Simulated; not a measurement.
# Scatterers in a linear Co chain

Wanted: T(E), conductance and thermopower of the chain with each of a few defects.

Program: an electronic-structure code. Level of theory: DFT PBEsol, plane waves, PAW; relaxation of a chain's period, in the first sound run; inputs show where later runs differ. Results are calculated unless marked as measured.

### 1. The structure

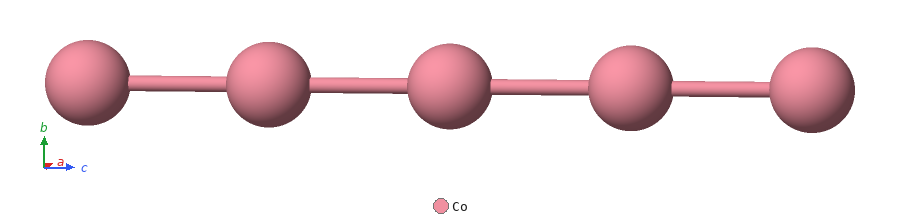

Start, viewed from the side, with the c axis across the page; cobalt pink. 1×1×4 cells are drawn. Some periodic images of atoms are drawn too.

The cell holds 1 atom: 1 Co. Cell: a = 7.500 Å, b = 7.500 Å, c = 2.344 Å, α = 90.0°, β = 90.0°, γ = 90.0°. Vacuum lies along a and b. The structure's axis is c.

### 2. Relaxing the period

Band widths follow the bond lengths, so the chain is relaxed first. The atoms and the third cell vector are free; the box across stays fixed as vacuum. Moments are seeded so that a magnetic state can form if it lies lower. A Fermi-Dirac smearing is set since the result may be a metal. The pressure printed is a third of the stress's trace over the whole box, vacuum included; only the stress along the axis is relaxed.

input.yaml

```yaml
crystal:
  lattice:
    - [7.5, 0.0, 0.0]
    - [0.0, 7.5, 0.0]
    - [0.0, 0.0, 2.3436]
  atoms:
    - { symbol: Co, position: [0.5, 0.5, 0.0], spin: 2.0 }
magnetization:
  spin_polarized: true
kpoints:
  mp_grid: { grid: [1, 1, 35] }
scf:
  occupations: { method: fermi_dirac, width: 0.05 }
hamiltonian:
  xc: pbesol
relax:
  cell: { fix: [a, b, alpha, beta, gamma] }
  max_steps: 60
```

Started as:

```console
$ dft run input.yaml --threads 4 --pin off --max-ram 8192MiB --backend cpu --events-out ev --progress --plain --runs-dir out
```

Numbers of over 12 decimals in the logs are rounded to 6 here.

Log:

```text
Engine: dft, aarch64-unknown-linux-gnu
Pseudopotentials: kind: paw
Pseudopotential: Co, paw, valence charge 17, recommended cutoff 420 eV (normal), Co.paw
Functional definition: PBEsol
  exchange = pbesol_x
  correlation = pbesol_c
Crystal: 1 atoms, lattice volume = 131.827 Å³
Basis set: ecut = 420 eV, 2551 PW (Γ), exchange–correlation on 108×108×32 points (8 copies of the dense FFT grid, shifted against one another)
Bands: 14, of which v1, the nominal top of the filled ones, is band 9 counted from 1 (8 counted from 0)
Symmetry: 16 space group operations
Space group: P4/mmm (ITA 123), of the structure as read, at distance tolerance 5.1e-5 Å
Magnetic group: BNS 123.339 (UNI 999), of the structure as read, at distance tolerance 5.1e-5 Å
k-points: 18 of 35
Non-local potential: Co, projectors of the file, l = 0: 3, l = 1: 2, l = 2: 3, l = 3: 1
PAW form: soft (Blöchl's): semilocal exchange-correlation on the pseudo side does not see the compensation charge
PAW frozen core: Co, regenerated for the run's functional, and the local potential with it (the file was generated under x = pbe(κ = 0.804, μ = 0.219515), c = pbe(β = 0.066725))
PAW one-centre angular grid: Co, 590 points (default); XC on 64 Gauss nodes
Initial density: superposition of atomic densities (neutral atoms: chi_scale 0, normalization atom)
Starting moments: Σ|m| = 2 μB on 1 of 1 site
Initial wavefunctions: pseudopotential atomic-orbital guess
Functional: x = pbesol(κ = 0.804, μ = 0.123457), c = pbesol(β = 0.046)
SCF iter   1: F=—  HF=-5088.304578 eV  |F-HF|=—  |Δ(HF+E_count)|=         —  Δρ=3.06e-2 (↑3.06e-2 ↓9.85e-3)  dr2=1.13e0  dr2_m=3.95e-1  M=2.334 μB ∫|m|=2.340 μB  β_m=0.30  ethr=3.10e-3  ⟨swp⟩=5.4  Hψ=2934  notcnv=0
Mixer restart at iter 1: flushing history
preconditioner: auto → LDOS  [metal: Δε(μ)=0.033 eV  Ē_g=6.231 eV  σ=0.050 eV  W_gap=0.16  n_scr=20 (ndim 8)  ℏωp=9.7 eV  f_vac=0.695  D(μ)=4.24/eV (n_scr^D=24)]
spin=Collinear: LDOS preconditioning applied to the charge; magnetization (m = ρ↑ − ρ↓) channel mixes plain (no charge-response kernel on spin).
SCF iter   2: F=—  HF=-5088.717852 eV  |F-HF|=—  |Δ(HF+E_count)|=   4.13e-1  Δρ=1.73e-2 (↑1.73e-2 ↓1.08e-2)  dr2=3.39e-1  dr2_m=2.10e-1  M=2.344 μB ∫|m|=2.355 μB  β_m=0.53  ethr=3.10e-3  ⟨swp⟩=2.5  Hψ=1134  notcnv=0  defer=7
SCF iter   3: F=—  HF=-5089.164155 eV  |F-HF|=—  |Δ(HF+E_count)|=   4.46e-1  Δρ=3.25e-3 (↑3.25e-3 ↓2.15e-3)  dr2=1.93e-2  dr2_m=5.56e-3  M=2.314 μB ∫|m|=2.339 μB  β_m=0.60  ethr=2.00e-3  ⟨swp⟩=3.0  Hψ=949  notcnv=0  defer=7
SCF iter   4: F=—  HF=-5089.207816 eV  |F-HF|=—  |Δ(HF+E_count)|=         —  Δρ=1.41e-3 (↑1.41e-3 ↓1.04e-3)  dr2=2.20e-3  dr2_m=4.90e-4  M=2.308 μB ∫|m|=2.334 μB  β_m=0.60  ethr=1.14e-4  ⟨swp⟩=2.4  Hψ=1071  notcnv=0  defer=7
Mixer restart at iter 4: flushing history
SCF iter   5: F=—  HF=-5089.396850 eV  |F-HF|=—  |Δ(HF+E_count)|=         —  Δρ=1.96e-2 (↑9.78e-4 ↓1.96e-2)  dr2=7.33e-2  dr2_m=1.18e-1  M=2.311 μB ∫|m|=2.334 μB  β_m=1.00  ethr=1.29e-5  ⟨swp⟩=2.1  Hψ=629  notcnv=0  defer=7
Mixer restart at iter 5: flushing history
SCF iter   6: F=—  HF=-5089.256977 eV  |F-HF|=—  |Δ(HF+E_count)|=   1.40e-1  Δρ=9.90e-4 (↑7.51e-4 ↓9.90e-4)  dr2=3.72e-4  dr2_m=7.60e-4  M=2.311 μB ∫|m|=2.333 μB  β_m=0.60  ethr=2.94e-4  ⟨swp⟩=2.7  Hψ=990  notcnv=0  defer=7
SCF iter   7: F=—  HF=-5089.257800 eV  |F-HF|=—  |Δ(HF+E_count)|=   8.23e-4  Δρ=6.92e-4 (↑3.18e-4 ↓6.92e-4)  dr2=1.78e-4  dr2_m=2.78e-4  M=2.311 μB ∫|m|=2.331 μB  β_m=0.80  ethr=2.19e-6  ⟨swp⟩=2.7  Hψ=1195  notcnv=0  defer=8
SCF iter   8: F=—  HF=-5089.258299 eV  |F-HF|=—  |Δ(HF+E_count)|=   4.99e-4  Δρ=3.82e-4 (↑3.82e-4 ↓3.23e-4)  dr2=3.22e-4  dr2_m=2.15e-6  M=2.311 μB ∫|m|=2.332 μB  β_m=0.64  ethr=1.05e-6  ⟨swp⟩=2.0  Hψ=990  notcnv=0  defer=8
SCF iter   9: F=—  HF=-5089.258217 eV  |F-HF|=—  |Δ(HF+E_count)|=   8.23e-5  Δρ=4.96e-5 (↑4.96e-5 ↓4.41e-5)  dr2=7.68e-7  dr2_m=2.37e-6  M=2.311 μB ∫|m|=2.331 μB  β_m=0.82  ethr=1.05e-6  ⟨swp⟩=2.6  Hψ=910  notcnv=0  defer=8
SCF iter  10: F=—  HF=-5089.258218 eV  |F-HF|=—  |Δ(HF+E_count)|=   1.53e-6  Δρ=1.23e-5 (↑6.19e-6 ↓1.23e-5)  dr2=3.44e-8  dr2_m=7.92e-8  M=2.311 μB ∫|m|=2.331 μB  β_m=0.82  ethr=4.52e-9  ⟨swp⟩=2.1  Hψ=938  notcnv=0  defer=8
SCF iter  11: F=-5089.258218 eV  HF=-5089.258218 eV  |F-HF|=1.00e-8  |Δ(HF+E_count)|=   6.38e-8  Δρ=1.33e-6 (↑1.33e-6 ↓1.25e-6)  dr2=1.42e-9  dr2_m=1.26e-9  M=2.311 μB ∫|m|=2.331 μB  ethr=2.03e-10  ⟨swp⟩=1.8  Hψ=1616  notcnv=0
SCF 1 converged in 11 iterations: F = -5089.258218 eV  dr2 = 1.42e-9
  greatest PAW one-centre occupation: 1.003 electrons in one spin orbital (limit 2), on the Co atom at site 0 (counted from 0), in its partial waves of l = 1
relax step   1: F+E_penalty+E_count = -5089.25821823 eV  Δ(F+E_penalty+E_count) = +0.000e0 eV  max|allowed force component| = 0.000e0 eV/Å  Δτ_max = 0.0000 Å  P = -1.012 GPa  Ω = 131.827 Å³  fix = [a, b, alpha, beta, gamma]  reactions: a -0.144, b -0.144 GPa  (11 SCF iters, dr2 threshold 1.00e-7 eV, accepted)
Crystal: 1 atoms, lattice volume = 128.447 Å³
Basis set: ecut = 420 eV, 2511 PW (Γ), exchange–correlation on 108×108×32 points (8 copies of the dense FFT grid, shifted against one another)
Initial density: handed on by an earlier stage of this run
Starting moments: Σ|m| = 2 μB on 1 of 1 site; this step starts from the density that it was given
Initial wavefunctions: those handed on with the density
iter 1 solved again at ethr=1.27e-5 eV; its pass at ethr=3.10e-3 eV (dr2=2.17e-3 eV) is discarded
SCF iter   1: F=—  HF=-5089.307919 eV  |F-HF|=—  |Δ(HF+E_count)|=         —  Δρ=1.30e-3 (↑6.55e-4 ↓1.30e-3)  dr2=2.60e-3  dr2_m=2.54e-4  M=2.310 μB ∫|m|=2.329 μB  β_m=0.65  ethr=1.27e-5  ⟨swp⟩=2.4  Hψ=3436  notcnv=0
preconditioner: auto → Resta (q_TF=auto, 1.948 Å⁻¹)  ε∞=3.5  [insulator: Δε(μ)=0.142 eV  Ē_g=6.275 eV  σ=0.050 eV  W_gap=0.61  n_scr=20 (ndim 8)  ℏωp=9.8 eV  f_vac=0.719  D(μ)=1.53/eV (n_scr^D=8)  ε∞_Penn≈3.5  vacuum switching on, ρ_ref=2.9e-3 e/Å³]
spin=Collinear: Resta preconditioning applied to the charge; magnetization (m = ρ↑ − ρ↓) channel mixes plain (no charge-response kernel on spin).
SCF iter   2: F=—  HF=-5089.307349 eV  |F-HF|=—  |Δ(HF+E_count)|=   5.71e-4  Δρ=1.08e-3 (↑1.08e-3 ↓8.13e-4)  dr2=2.53e-3  dr2_m=4.16e-5  M=2.308 μB ∫|m|=2.326 μB  β_m=0.36  ethr=1.27e-5  ⟨swp⟩=2.0  Hψ=1006  notcnv=0
SCF iter   3: F=—  HF=-5089.307421 eV  |F-HF|=—  |Δ(HF+E_count)|=   7.20e-5  Δρ=2.93e-4 (↑2.48e-4 ↓2.93e-4)  dr2=2.66e-4  dr2_m=2.75e-5  M=2.308 μB ∫|m|=2.326 μB  β_m=0.60  ethr=1.27e-5  ⟨swp⟩=2.0  Hψ=733  notcnv=0
[...]
SCF iter  14: F=—  HF=-5089.375078 eV  |F-HF|=—  |Δ(HF+E_count)|=   2.59e-6  Δρ=2.64e-5 (↑3.05e-6 ↓2.64e-5)  dr2=2.55e-7  dr2_m=1.80e-7  M=2.202 μB ∫|m|=2.234 μB  β_m=0.68  ethr=2.51e-9  ⟨swp⟩=2.8  Hψ=978  notcnv=0  defer=5
SCF iter  15: F=—  HF=-5089.375078 eV  |F-HF|=—  |Δ(HF+E_count)|=   6.69e-7  Δρ=6.87e-6 (↑2.02e-6 ↓6.87e-6)  dr2=2.70e-8  dr2_m=1.21e-8  M=2.202 μB ∫|m|=2.234 μB  β_m=0.84  ethr=1.50e-9  ⟨swp⟩=2.0  Hψ=785  notcnv=0  defer=5
SCF iter  16: F=-5089.375078 eV  HF=-5089.375078 eV  |F-HF|=1.59e-9  |Δ(HF+E_count)|=   4.23e-8  Δρ=8.44e-7 (↑7.32e-7 ↓8.44e-7)  dr2=1.63e-9  dr2_m=3.21e-11  M=2.202 μB ∫|m|=2.234 μB  ethr=1.59e-10  ⟨swp⟩=2.5  Hψ=1826  notcnv=0
SCF 3 converged in 16 iterations: F = -5089.375078 eV  dr2 = 1.63e-9
  greatest PAW one-centre occupation: 1.004 electrons in one spin orbital (limit 2), on the Co atom at site 0 (counted from 0), in its partial waves of l = 1
relax step   3: F+E_penalty+E_count = -5089.37507827 eV  Δ(F+E_penalty+E_count) = -6.673e-2 eV  max|allowed force component| = 0.000e0 eV/Å  Δτ_max = 0.0000 Å  P = -0.484 GPa  Ω = 122.021 Å³  energy of the carried Pulay correction = +9.671e-4 eV  fix = [a, b, alpha, beta, gamma]  reactions: a -0.128, b -0.128 GPa  (16 SCF iters, dr2 threshold 1.00e-7 eV, accepted)
[...]
relax step   4: F+E_penalty+E_count = -5089.35855887 eV  Δ(F+E_penalty+E_count) = +1.652e-2 eV  max|allowed force component| = 0.000e0 eV/Å  Δτ_max = 0.0000 Å  P = +0.697 GPa  Ω = 115.594 Å³  energy of the carried Pulay correction = +1.642e-3 eV  fix = [a, b, alpha, beta, gamma]  (8 SCF iters, dr2 threshold 1.00e-7 eV, rejected (line search))
[...]
relax step   5: F+E_penalty+E_count = -5089.38495710 eV  Δ(F+E_penalty+E_count) = -9.879e-3 eV  max|allowed force component| = 0.000e0 eV/Å  Δτ_max = 0.0000 Å  P = -0.149 GPa  Ω = 119.847 Å³  energy of the carried Pulay correction = +1.192e-3 eV  fix = [a, b, alpha, beta, gamma]  reactions: a -0.127, b -0.127 GPa  (12 SCF iters, accepted)
[...]
relax step   6: F+E_penalty+E_count = -5089.38522715 eV  Δ(F+E_penalty+E_count) = -2.700e-4 eV  max|allowed force component| = 0.000e0 eV/Å  Δτ_max = 0.0000 Å  P = -0.077 GPa  Ω = 119.427 Å³  energy of the carried Pulay correction = +1.235e-3 eV  fix = [a, b, alpha, beta, gamma]  reactions: a -0.127, b -0.127 GPa  (6 SCF iters, dr2 threshold 9.40e-8 eV, accepted)
Basis set: ecut = 420 eV, 2335 PW (Γ), exchange–correlation on 108×108×30 points (8 copies of the dense FFT grid, shifted against one another)
Initial wavefunctions: pseudopotential atomic-orbital guess (no wavefunctions were taken with the density)
iter 1 solved again at ethr=2.88e-7 eV; its pass at ethr=3.10e-3 eV (dr2=4.89e-5 eV) is discarded
SCF iter   1: F=—  HF=-5089.384265 eV  |F-HF|=—  |Δ(HF+E_count)|=         —  Δρ=9.14e-5 (↑7.20e-5 ↓9.14e-5)  dr2=3.27e-6  dr2_m=4.19e-7  M=2.199 μB ∫|m|=2.224 μB  β_m=0.65  ethr=2.88e-7  ⟨swp⟩=3.1  Hψ=4292  notcnv=0
preconditioner: auto → LDOS  [metal: Δε(μ)=0.073 eV  Ē_g=6.753 eV  σ=0.050 eV  W_gap=0.32  n_scr=8 (ndim 8)  ℏωp=10.2 eV  f_vac=0.726  D(μ)=2.22/eV (n_scr^D=12)]
spin=Collinear: LDOS preconditioning applied to the charge; magnetization (m = ρ↑ − ρ↓) channel mixes plain (no charge-response kernel on spin).
SCF iter   2: F=—  HF=-5089.384265 eV  |F-HF|=—  |Δ(HF+E_count)|=   4.85e-7  Δρ=2.95e-5 (↑2.16e-5 ↓2.95e-5)  dr2=6.77e-7  dr2_m=5.97e-8  M=2.199 μB ∫|m|=2.224 μB  β_m=0.62  ethr=1.92e-8  ⟨swp⟩=2.4  Hψ=794  notcnv=0
SCF iter   3: F=—  HF=-5089.384265 eV  |F-HF|=—  |Δ(HF+E_count)|=   1.13e-7  Δρ=1.58e-5 (↑1.06e-5 ↓1.58e-5)  dr2=3.18e-7  dr2_m=1.04e-8  M=2.199 μB ∫|m|=2.224 μB  β_m=0.55  ethr=3.98e-9  ⟨swp⟩=2.4  Hψ=758  notcnv=0
SCF iter   4: F=—  HF=-5089.384265 eV  |F-HF|=—  |Δ(HF+E_count)|=   2.19e-8  Δρ=3.67e-6 (↑2.19e-6 ↓3.67e-6)  dr2=5.76e-9  dr2_m=7.93e-9  M=2.199 μB ∫|m|=2.224 μB  β_m=0.78  ethr=1.87e-9  ⟨swp⟩=2.2  Hψ=699  notcnv=0
SCF iter   5: F=—  HF=-5089.384265 eV  |F-HF|=—  |Δ(HF+E_count)|=   3.83e-8  Δρ=2.09e-6 (↑2.09e-6 ↓1.02e-6)  dr2=6.89e-9  dr2_m=3.27e-10  M=2.199 μB ∫|m|=2.224 μB  β_m=0.62  ethr=3.39e-11  ⟨swp⟩=2.1  Hψ=825  notcnv=0
SCF iter   6: F=—  HF=-5089.384265 eV  |F-HF|=—  |Δ(HF+E_count)|=   1.72e-9  Δρ=9.03e-7 (↑9.03e-7 ↓3.17e-7)  dr2=1.16e-9  dr2_m=1.07e-10  M=2.199 μB ∫|m|=2.224 μB  β_m=0.73  ethr=3.39e-11  ⟨swp⟩=2.1  Hψ=660  notcnv=0
SCF iter   7: F=—  HF=-5089.384265 eV  |F-HF|=—  |Δ(HF+E_count)|=  3.27e-11  Δρ=1.14e-7 (↑1.14e-7 ↓9.71e-8)  dr2=2.33e-11  dr2_m=1.55e-12  M=2.199 μB ∫|m|=2.224 μB  β_m=0.65  ethr=6.81e-12  ⟨swp⟩=2.2  Hψ=718  notcnv=0
SCF iter   8: F=-5089.384265 eV  HF=-5089.384265 eV  |F-HF|=0.00e0  |Δ(HF+E_count)|=   2.34e-9  Δρ=2.80e-8 (↑1.56e-8 ↓2.80e-8)  dr2=2.04e-13  dr2_m=3.80e-13  M=2.199 μB ∫|m|=2.224 μB  ethr=1.00e-12  ⟨swp⟩=4.1  Hψ=1897  notcnv=0
SCF 7 converged in 8 iterations: F = -5089.384265 eV  dr2 = 2.04e-13
relax step   7: F+E_penalty+E_count = -5089.38426509 eV  Δ(F+E_penalty+E_count) = +9.621e-4 eV  max|allowed force component| = 0.000e0 eV/Å  Δτ_max = 0.0000 Å  P = -0.080 GPa  Ω = 119.427 Å³  fix = [a, b, alpha, beta, gamma]  reactions: a -0.129, b -0.129 GPa  stress off target by 1.75e-2 GPa on what of the cell is left free  SCF on the basis re-selected at this cell (its energy is not comparable with the rows above)  (8 SCF iters)
basis re-selected at this cell: Δ(F+E_penalty+E_count) = +9.621e-4 eV, ΔP = -0.003 GPa vs the last step (what re-selecting the basis moved, of the pressure what is left beyond the Pulay correction that the steps carried, after the strain that the cell walked since its last selection, with what the two solves' SCF thresholds leave and, on support functions, any second-order correction that the steps lacked; it is no measure of the basis error at this ecutwfc). The dense FFT grid was sized anew with the basis: this SCF ran on 54×54×15 points, the steps before it on 54×54×16, so part of this shift can come from that change (see relax.cell in the input reference). [rest of the remark cut]
SCF converged after 8 iterations
Magnetization: 2.1994 μB (9.5997 up, 7.4003 down)
Absolute magnetization: 2.2236 μB (∫|ρ↑−ρ↓|, with the PAW one-centre terms)
Spin contamination: 0.0140 ħ² per cell (⟨S²⟩ above its minimum at these occupations)
Per-site moments (μB) at R_I (Å): [(2.021811, 0.875798)]
Free energy (F): -5089.384265 eV
Harris-Foulkes:  -5089.384265 eV  (|F-HF|=0.00e0)
Internal energy: -5089.365819 eV  (E = F + TS)
E sigma→0 (E₀):  -5089.375042 eV
Entropy (-TS):   -0.018446 eV (-18.446 meV/atom)
Fermi energy:    -2.499915 eV
--- Per-component energies (eV) ---
  E_band       = -595.420928
  E_kinetic    = 451.958845
  E_local      = -7269.776152  (includes V_loc(G=0)·N_el)
  E_nonlocal   = 466.387816
  E_hartree    = 3227.991961
  E_xc         = -152.949979
  E_vxc        = -198.044570  (∫ρ·V_xc dr)
  E_paw        = -1490.813250  (= ΣΔE_a)
  E_vpaw       = -501.930875  (= ΣTr[D̂ρ^β])
  E_aug_tail   = 0.000061  (compensation charges beyond the density's cutoff)
  E_ewald      = -322.353539
  E_core_change = 0.188419  (= ΣΔE_core)
  E_smearing   = -0.018446  (= −TS)
  E_closure    = 0.000000  (closes the sum)
  Σ components = -5089.384265   (vs F -5089.384265, Δ=0.00e0)
--- Forces (eV/Å), atoms counted from 1 ---
  atom   1  Co     0.00000000     0.00000000     0.00000000
  max |Σ_I F_I| component: 0.00e0 eV/Å
--- Stress (GPa, compression-positive) ---
       -0.128934       0.000000       0.000000
        0.000000      -0.128934       0.000000
        0.000000       0.000000       0.017515
  P = ⅓ Tr σ = -0.0801 GPa (-0.801 kbar)
--- Relaxed structure (6 steps of the walk, 5 accepted, 1 SCFs on fresh bases) ---
  F+E_penalty+E_count = -5089.38426509 eV   max|allowed force component| = 0.000e0 eV/Å   (the final SCF, on the basis selected at the relaxed cell)
  cell:  # Å, volume = 119.4270 Å³
    - [7.5, 0.0, 0.0]
    - [0.0, 7.5, 0.0]
    - [0.0, 0.0, 2.123147]
  atoms:
    - { symbol: Co, position: [0.5, 0.5, 0.0] }
```

Wall time 9.8 s (4 threads of Arm Neoverse V1, shared host); peak memory 0.41 GiB; 35 s of CPU time.

Step by step:

```csv
step,energy less that of the first step (eV),largest force component (eV/Å),pressure (GPa),volume (Å³)
1,0.0000,0.0000,-1.01,131.83
2,-0.0501,0.0000,-0.74,128.45
3,-0.1169,0.0000,-0.48,122.02
4,-0.1003,0.0000,0.70,115.59
5,-0.1267,0.0000,-0.15,119.85
6,-0.1270,0.0000,-0.08,119.43
7*,-0.1260,0.0000,-0.08,119.43
```

Relaxation steps marked * repeat the geometry before them on a plane-wave basis chosen anew for their cell, so energy and pressure can jump there. Relaxation step 4 was tried and not accepted.

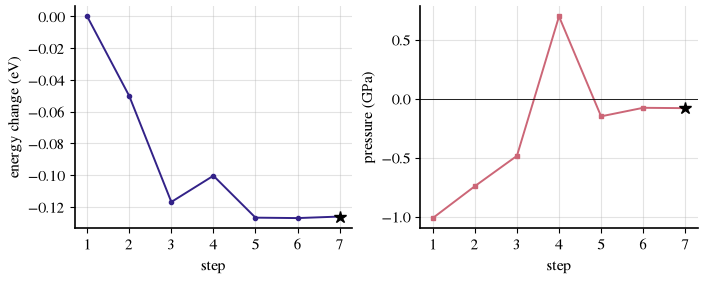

Energy and pressure along the relaxation. Stars mark steps on a basis chosen anew.

```csv
cell as run,before,after,change
c (Å),2.344,2.123,-9.4 %
```

Final coordinates:

```cif
data_structure
_symmetry_space_group_name_H-M 'P 1'
_symmetry_Int_Tables_number 1
_cell_length_a 7.5000
_cell_length_b 7.5000
_cell_length_c 2.1231
_cell_angle_alpha 90.000
_cell_angle_beta 90.000
_cell_angle_gamma 90.000
_cell_volume 119.43
loop_
_atom_site_label
_atom_site_type_symbol
_atom_site_fract_x
_atom_site_fract_y
_atom_site_fract_z
_atom_site_occupancy
Co1 Co 0.50000 0.50000 0.00000 1
```

Numbers from this step:

* energy at zero smearing: -5089.3750 eV
* total moment: 2.199 μB
* absolute moment: 2.224 μB
* cell length along the wire: 2.123 Å

Site moment by atom:

```csv
atom,site moment (μB)
Co1,2.02
```

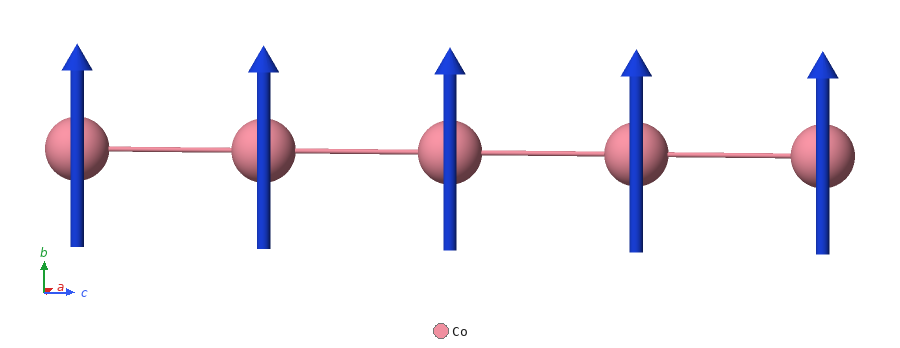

Site moment as arrows, the longest 2.02 μB. Up and down stand for the sign. Arrows give size and sign along the axis of quantisation, drawn up and down the page. 1×1×4 cells are drawn. Some periodic images of atoms are drawn too.

The cell's length comes to 2.123 Å with an absolute moment of 2.22 μB a cell.

(Part 1 of 8 ends here.)

[Logs are printed without paths, hosts, clocks, repeated set-up lines and the standing remarks that a program may print on its own settings, such as how far it seeks lower states.]

[Hosts, paths, dates, database ids (printed as entryN), source tags and the programs' standing remarks are cut or masked in the printed files.]
